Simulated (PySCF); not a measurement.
C₅H₉BOSi

Input

```
{"job": {"kind": "nmr", "xc": "PBE0", "basis": "pcSseg-1"}, "charge": 0, "multiplicity": 1}
B     -2.176586    -1.882716    -0.150512
C     -2.273809    -0.383673     0.127014
C     -1.236647     0.460686    -0.026525
C     -1.153754     1.898658     0.175222
C      0.127955     2.203368    -0.107790
Si     0.588241     0.409621    -0.556474
O      1.497457    -0.456947     0.460409
C      2.859511    -0.764832     0.417845
H     -3.098834    -2.585347     0.019303
H     -1.165098    -2.324170    -0.543611
H     -3.207536     0.057519     0.473095
H     -1.960480     2.547999     0.480292
H      0.571436     3.186294    -0.068879
H      0.962689     0.200946    -1.954374
H      3.048773    -1.547724     1.152726
H      3.459773     0.113734     0.664937
H      3.149913    -1.121387    -0.572587
```

Launched as:

```sh
OMP_NUM_THREADS=1 python probes_run.py task.json out
```

Geometry: GFN2-xTB.

Method: PySCF, PBE0/pcSseg-1, SCF density, gas phase, non-relativistic.

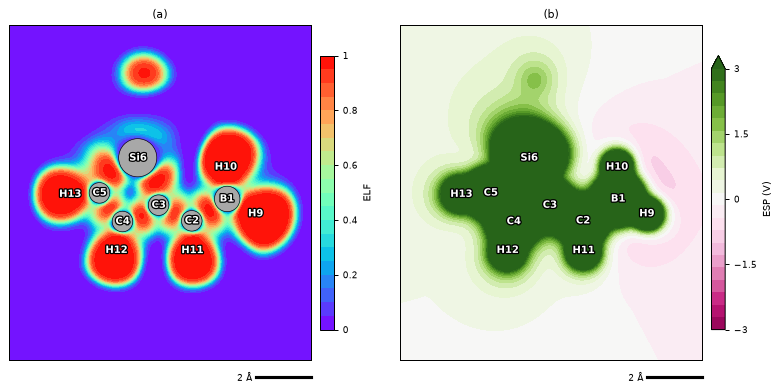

Figure 1. (a) electron localisation function; (b) molecular electrostatic potential on the plane of atoms C2, C3 and Si6. Grey discs cover the atomic cores in the ELF map.

### What does the map show?

- The section cuts through B, C, Si and H sites.
- C–C (1.35 Å): the ELF peaks at about 0.95 between the atoms: a covalent bond.
- C–B (1.53 Å): the ELF peaks at about 1 between the atoms; localised, covalent bonding.
- C–Si (1.90 Å): the ELF peaks at about 0.95 between the atoms; a shared electron pair.
- C–H (1.08 Å): the ELF climbs to about 1 towards the hydrogen, as it does in any bond to H; a covalent bond by its length.
- C–C (1.45 Å): the ELF peaks at about 0.95 between the atoms: a covalent bond.
- In this plane, outside the dense part of the molecule, the potential is most negative (−0.8 V) near H9.

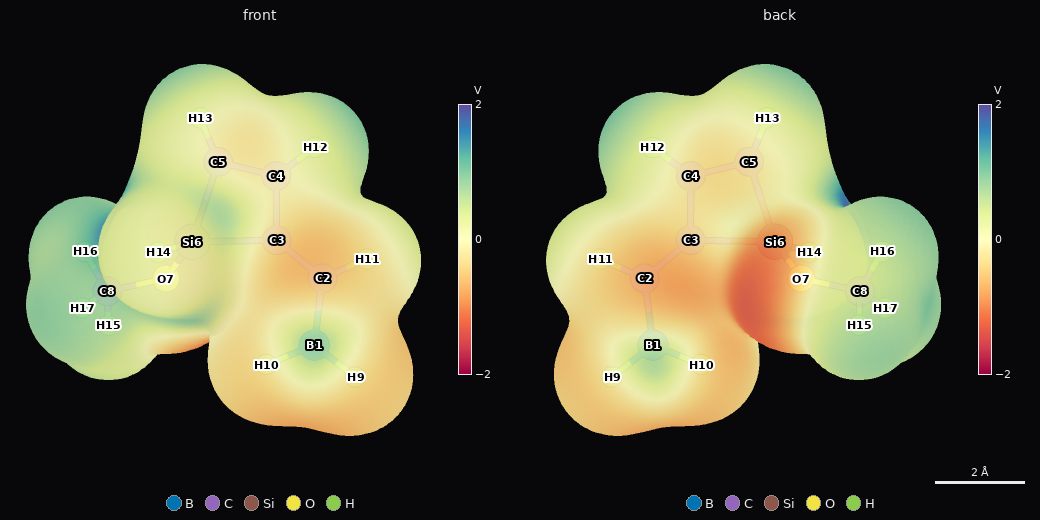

Figure 2. The electrostatic potential painted on the density surface at 0.002 e/bohr³, seen from the front and from behind; the colour scale runs from red (negative) to blue (positive).

### Which sites attract a positive test charge, and which a negative one?

A positive charge is drawn to the negative regions and a negative charge to the positive ones. The most negative region (about −1.3 V, or −30 kcal/mol for a unit charge) lies over O7, the most positive (about +1.8 V, or +42 kcal/mol for a unit charge) over Si6. O7 is a likely acceptor of a hydrogen bond.

### What dipole moment does the calculation give?

Its dipole moment is 3.13 D.

Time and hardware: the PBE0/pcSseg-1 NMR shielding run behind this (17 atoms in its input) took 34 s (wall time) on one thread of AMD EPYC 7B13, with a peak memory of 0.84 GiB. The host was shared with other jobs, which can slow a run.
